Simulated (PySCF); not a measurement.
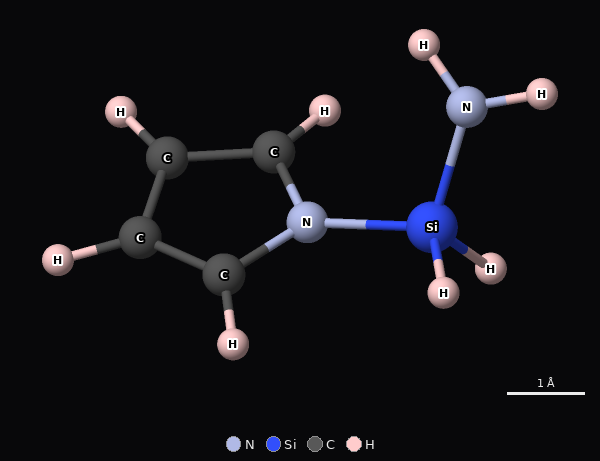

The structure as given in the input (ball-and-stick view, seen at a tilt).

**NMR shielding calculation of C4H8N2Si**

C4H8N2Si, SMILES N[SiH2]n1cccc1, computed with GIAO PBE0/pcSseg-1 NMR shielding, non-relativistic, gas phase (PySCF 2.14.0).

The geometry comes from this level: GFN2-xTB, MD frame at 625 fs, 300 K. It belongs to a series of runs on one base structure; here: MD frame at 625 fs, 300 K. Figures and captions count atoms from 1; the log counts them from 0 in places.

The input:
```
{"job": {"kind": "nmr", "xc": "PBE0", "basis": "pcSseg-1", "pop": false}, "charge": 0, "multiplicity": 1}
N      1.610300     1.746000    -0.054900
Si     1.297500     0.092000    -0.228800
N     -0.424200    -0.156700    -0.032600
C     -1.019300    -0.971200     0.917500
C     -2.351900    -0.716400     0.868700
C     -2.642500     0.297900    -0.082800
C     -1.384600     0.610100    -0.612300
H      0.873700     2.435400     0.014900
H      2.521600     2.085700    -0.339000
H      2.126400    -0.637700     0.738500
H      1.489800    -0.409700    -1.694000
H     -0.516600    -1.807300     1.304900
H     -3.214900    -1.177300     1.403700
H     -3.588000     0.742800    -0.393000
H     -1.188000     1.203000    -1.476800
```

The first line tells a small driver script what to run in PySCF; the rest is the geometry in Å.

Machine: 1 CPU thread, shared host.

Command:
```bash
OMP_NUM_THREADS=1 python <driver script> task.json out
```

What the program printed:
```
coarse grid: 13056 points
cycle   1  E = -555.6708240471  dE =  1.117e+00  |g| = 5.277e-01  |ddm| = 3.605e+00
cycle   2  E = -555.6277550859  dE =  4.307e-02  |g| = 6.860e-01  |ddm| = 1.119e+00
cycle   3  E = -555.7354492948  dE = -1.077e-01  |g| = 8.772e-02  |ddm| = 6.972e-01
cycle   4  E = -555.7368005332  dE = -1.351e-03  |g| = 4.922e-02  |ddm| = 1.135e-01
cycle   5  E = -555.7373494605  dE = -5.489e-04  |g| = 9.877e-03  |ddm| = 4.583e-02
cycle   6  E = -555.7373688776  dE = -1.942e-05  |g| = 3.502e-03  |ddm| = 1.076e-02
cycle   7  E = -555.7373715522  dE = -2.675e-06  |g| = 3.132e-04  |ddm| = 3.158e-03
final grid: 121720 points
cycle   8  E = -555.7735684965  dE = -2.549e-05  |g| = 8.008e-03  |ddm| = 2.541e-02
cycle   9  E = -555.7735607699  dE =  7.727e-06  |g| = 1.012e-02  |ddm| = 1.593e-02
cycle  10  E = -555.7735835484  dE = -2.278e-05  |g| = 7.389e-04  |ddm| = 8.667e-03
cycle  11  E = -555.7735836516  dE = -1.032e-07  |g| = 3.114e-04  |ddm| = 8.121e-04
cycle  12  E = -555.7735836709  dE = -1.929e-08  |g| = 9.649e-05  |ddm| = 2.918e-04
cycle  13  E = -555.7735836730  dE = -2.059e-09  |g| = 3.396e-05  |ddm| = 1.105e-04
cycle  14  E = -555.7735836732  dE = -2.708e-10  |g| = 3.448e-06  |ddm| = 3.194e-05
```

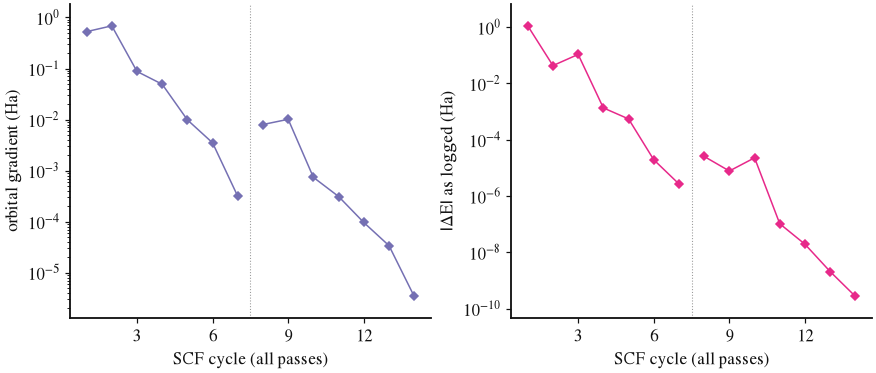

Convergence of the self-consistent field: orbital gradient and size of the energy change against the SCF cycle. The dotted line marks the change from a coarse to the final integration grid. The first 7 cycles use a coarse grid, the final grid takes over at cycle 8, and the field converges after 14 cycles in all.

```
converged SCF energy = -555.7735836732

GIAO shielding tensors (ppm)
atom      isotropic    diamagn.    paramagn.     s11        s22        s33       span
  0 N      253.602     319.684     -66.082    205.061    253.613    302.131     97.070
  1 Si     381.337     880.409    -499.072    347.575    374.234    422.201     74.626
  2 N       87.649     329.942    -242.294      4.884     45.847    212.215    207.330
  3 C       64.715     249.341    -184.625    -10.978     68.439    136.684    147.662
  4 C       64.032     255.274    -191.242    -14.461     45.644    160.912    175.373
  5 C       58.787     261.003    -202.216    -39.507     59.708    156.160    195.666
  6 C       54.173     251.722    -197.549    -34.327     56.018    140.828    175.155
  7 H       30.734      31.744      -1.010     22.655     29.249     40.299     17.645
  8 H       31.356      29.000       2.356     23.781     26.632     43.654     19.873
  9 H       25.855      29.630      -3.775     22.075     24.099     31.392      9.317
 10 H       24.898      28.774      -3.876     22.278     22.743     29.674      7.396
 11 H       25.112      31.311      -6.199     21.654     25.963     27.720      6.066
 12 H       24.428      28.925      -4.497     21.491     24.905     26.889      5.398
 13 H       24.125      31.618      -7.493     22.261     24.168     25.945      3.684
 14 H       24.617      32.124      -7.506     21.210     25.131     27.511      6.302
```

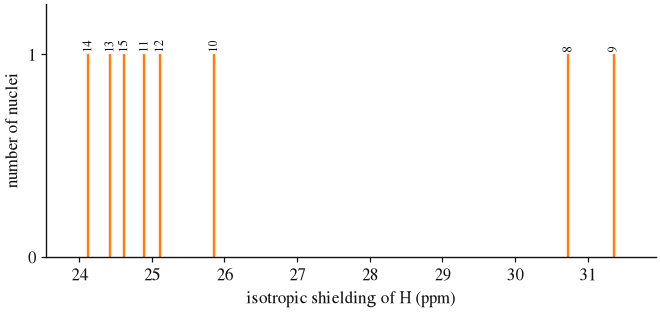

Isotropic shieldings of the hydrogen nuclei in this fixed geometry, labelled by atom number; shielding grows to the right, so chemical shift grows to the left. The least shielded is H14 (24.1 ppm), the most shielded H9 (31.4 ppm).

Results in brief:

| quantity | value |
| --- | --- |
| outcome | converged |
| total energy | −555.773584 hartree |
| HOMO | −6.17 eV |
| LUMO | 0.53 eV |
| dipole moment | 2.00 D |
| isotropic shielding, N | 87.6 to 253.6 ppm |
| isotropic shielding, Si | 381.3 ppm |
| isotropic shielding, C | 54.2 to 64.7 ppm |
| isotropic shielding, H | 24.1 to 31.4 ppm |
| wall time | 32 s |
| peak memory | 0.76 GiB |

Hardware: one thread of AMD EPYC. The machine was shared with other jobs.
